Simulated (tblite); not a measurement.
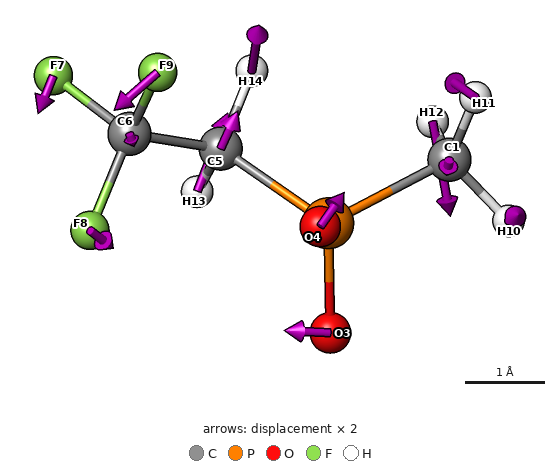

This is a relaxation of C3H5F3O2P (charge −1). The starting structure is drawn; purple arrows show the displacements, magnified 2 times. The two geometries are superimposed by the best rigid fit.

A ball-and-stick model, seen from a free direction.

All numbers below come from GFN2-xTB geometry optimisation, gas phase in tblite. 

Q: Atoms of which element are displaced furthest, and by how much?

A: Hydrogen: up to 0.65 Å, against 0.38 Å for fluorine.

Q: What did the optimiser do to the structure, and how much energy did it gain?

A: After 91 geometry steps the energy has fallen by 136.3 kJ/mol. An H atom moves most after the best rigid fit: 0.65 Å. By element the largest moves are H 0.65 Å, F 0.38 Å, O 0.32 Å, C 0.28 Å, P 0.11 Å. Among the contacts that change: O–P 1.681 → 1.483 Å, C–P 1.812 → 1.910 Å, C–F 1.386 → 1.339 Å, C–P 1.825 → 1.865 Å. Among the angles between lasting bonds that change: O–P–O 110.5° → 120.8°, C–P–C 106.2° → 96.4°, P–C–C 113.4° → 105.7°. Groups turn about C–P by about 30°, C–P by about 25°.
